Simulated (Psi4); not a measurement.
# CCSD(T)/def2-SVPD (core potential) run of SbH3 (stibine)

What is the energy change on altering one bond length of SbH3 (stibine) at CCSD(T)/def2-SVPD (core potential)? 

The results are computed with Psi4 1.11.

7 further runs of the same task are left out: 2 that didn't finish, 5 set aside as unsound or not needed.

## Step 1: The molecule

The species is SbH3 (4 atoms), meant as a singlet with charge 0. As SMILES, `[SbH3]`. The shape is that of a PBE0-D4/def2-TZVP optimisation.

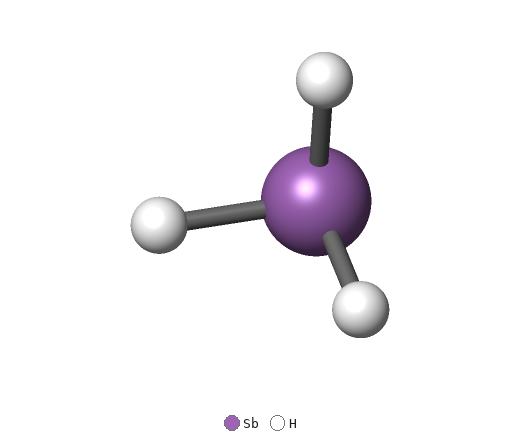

The structure, seen from a chosen angle (antimony purple, hydrogen white).

## Step 2: The energy at CCSD(T)/def2-SVPD (core potential)

File input.inp:

```
memory 1600 mb

molecule {
  0 1
  Sb     0.456300    -0.309800    -0.464500
  H      0.843900     0.072200     1.153900
  H     -1.039100    -0.984400     0.008900
  H     -0.261000     1.221900    -0.698300
  units angstrom
}

set {
  scf_type        pk
  num_frozen_docc 4
}

result = energy("ccsd(t)/def2-SVPD")
print_variables()
```

On the command line:

```bash
psi4 input.inp input.out -n 1
```

input.out:

```text
[...]
    !!!  WARNING: ECP capability is in beta. Please check occupations closely.  !!!
[...]
  Running in c1 symmetry.
[...]
  Nuclear repulsion =   22.034308890304267
[...]
  Multiplicity = 1
[...]
  Nalpha       = 13
  Nbeta        = 13
[...]
    Number of basis functions: 56
[...]
   @RHF iter   1:  -240.88462931719380   -1.79449e+00   6.81452e-03 DIIS/ADIIS
[...]
   @RHF iter  10:  -240.96935101517889   -2.98428e-12   3.42035e-09 DIIS
[...]
    Orbital Energies [Eh]
    ---------------------
    Doubly Occupied:
       1A     -6.523523     2A     -4.593851     3A     -4.593851
       4A     -4.588158     5A     -1.625416     6A     -1.625416
       7A     -1.618938     8A     -1.618937     9A     -1.614750
      10A     -0.751344    11A     -0.461503    12A     -0.461493
      13A     -0.357948
[...]
  @RHF Final Energy:  -240.96935101517889
   => Energetics <=
    Nuclear Repulsion Energy =             22.0343088903042670
    One-Electron Energy =                -465.1370613145305128
    Two-Electron Energy =                 202.1334014090473659
    Total Energy =                       -240.9693510151788871
[...]
 Multipole Moments:
 ------------------------------------------------------------------------------------
     Multipole            Electronic (a.u.)      Nuclear  (a.u.)        Total (a.u.)
 ------------------------------------------------------------------------------------
 L = 1.  Multiply by 2.5417464519 to convert [e a0] to [Debye]
 Dipole X            :          2.7847128           -2.7196881            0.0650247
 Dipole Y            :         -1.8905683            1.8464553           -0.0441130
 Dipole Z            :         -2.8349300            2.7687143           -0.0662157
 Magnitude           :                                                    0.1027555
[...]
      * MP2 total energy                      = -241.111157138651635
[...]
      * CCSD total energy                     = -241.138842247091048
[...]
      * CCSD(T) total energy                  = -241.143394055043558
[...]
```

Wall time 8.4 s (1 thread of Intel Xeon 6975P-C (Granite Rapids), shared host); peak memory 0.26 GiB.

## Step 3: The distorted shape at the same level

File calc.in:

```
memory 1.6 GB

molecule {
  0 1
  Sb
  H 1 1.707447
  H 1 4.2686 2 91.39871
  H 1 1.707421 2 91.40138 3 91.43678
}

set scf_type pk
set num_frozen_docc 4

energy('ccsd(t)/def2-SVPD')
print_variables()
```

On the command line:

```bash
psi4 -i calc.in -o calc.out -n 1
```

calc.out:

```text
[...]
    !!!  WARNING: ECP capability is in beta. Please check occupations closely.  !!!
[...]
  Running in c1 symmetry.
[...]
  Nuclear repulsion =   17.552682830693691
[...]
  Multiplicity = 1
[...]
  Nalpha       = 13
  Nbeta        = 13
[...]
    Number of basis functions: 56
[...]
   @RHF iter   1:  -240.32763083977028   -1.47653e+00   9.52202e-03 DIIS/ADIIS
[...]
   @RHF iter  12:  -240.76274782433509   -1.25056e-11   7.77565e-09 DIIS
[...]
    Orbital Energies [Eh]
    ---------------------
    Doubly Occupied:
       1A     -6.584441     2A     -4.656816     3A     -4.651949
       4A     -4.647681     5A     -1.686038     6A     -1.683820
       7A     -1.679255     8A     -1.678348     9A     -1.673044
      10A     -0.763153    11A     -0.500650    12A     -0.418843
      13A     -0.249943
[...]
  @RHF Final Energy:  -240.76274782433509
   => Energetics <=
    Nuclear Repulsion Energy =             17.5526828306936906
    One-Electron Energy =                -454.8828977070124893
    Two-Electron Energy =                 196.5674670519836980
    Total Energy =                       -240.7627478243350936
[...]
 Multipole Moments:
 ------------------------------------------------------------------------------------
     Multipole            Electronic (a.u.)      Nuclear  (a.u.)        Total (a.u.)
 ------------------------------------------------------------------------------------
 L = 1.  Multiply by 2.5417464519 to convert [e a0] to [Debye]
 Dipole X            :         -2.5194150            2.5427670            0.0233521
 Dipole Y            :         -8.3983898            6.2952176           -2.1031722
 Dipole Z            :         -2.2527540            2.3268745            0.0741205
 Magnitude           :                                                    2.1046074
[...]
      * MP2 total energy                      = -240.953565105767495
[...]
      * CCSD total energy                     = -241.021721834834636
[...]
      * CCSD(T) total energy                  = -241.048579176960743
[...]
```

Run time: 9.6 s. Hardware: 1 thread of Intel Xeon 6975P-C (Granite Rapids), shared host; peak memory 0.26 GiB.

## Step 4: Outcome

At CCSD(T)/def2-SVPD (core potential), 4 core orbitals frozen:

| quantity | value |
| --- | --- |
| first shape: total energy | -241.14339 Eh |
| first shape: HOMO energy (Hartree–Fock orbitals) | -9.74 eV |
| first shape: LUMO energy (Hartree–Fock orbitals) | 2.17 eV |
| first shape: HOMO–LUMO gap (Hartree–Fock orbitals) | 11.91 eV |
| first shape: correlation energy (4 core orbitals frozen) | -174.0 mEh |
| first shape: (T) correction | -4.55 mEh |
| first shape: T1 diagnostic | 0.010 |
| distorted shape: total energy | -241.04858 Eh |
| distorted shape: HOMO energy (Hartree–Fock orbitals) | -6.80 eV |
| distorted shape: LUMO energy (Hartree–Fock orbitals) | -2.45 eV |
| distorted shape: HOMO–LUMO gap (Hartree–Fock orbitals) | 4.35 eV |
| distorted shape: correlation energy (4 core orbitals frozen) | -285.8 mEh |
| distorted shape: (T) correction | -26.86 mEh |
| distorted shape: T1 diagnostic | 0.064 |
| energy change with the Sb1–H3 bond stretched from 1.707 to 4.269 Å | 2.580 eV |

One bond (distorted shape) is far stretched, which a spin-restricted single reference describes badly; perturbation theory on it can break down and give far too much correlation. With the Sb1–H3 bond stretched from 1.707 to 4.269 Å the energy rises by 2.58 eV (249 kJ/mol). The first shape isn't relaxed at this level, so the change isn't measured from a minimum. A restricted reference can't describe the breaking bond well at this length. The triples (first shape) make up 2.6 % of the correlation energy. The T1 diagnostic (distorted shape) of 0.064 is above the customary mark for such species, so a single reference may not serve. The triples (distorted shape) make up 9.4 % of the correlation energy.
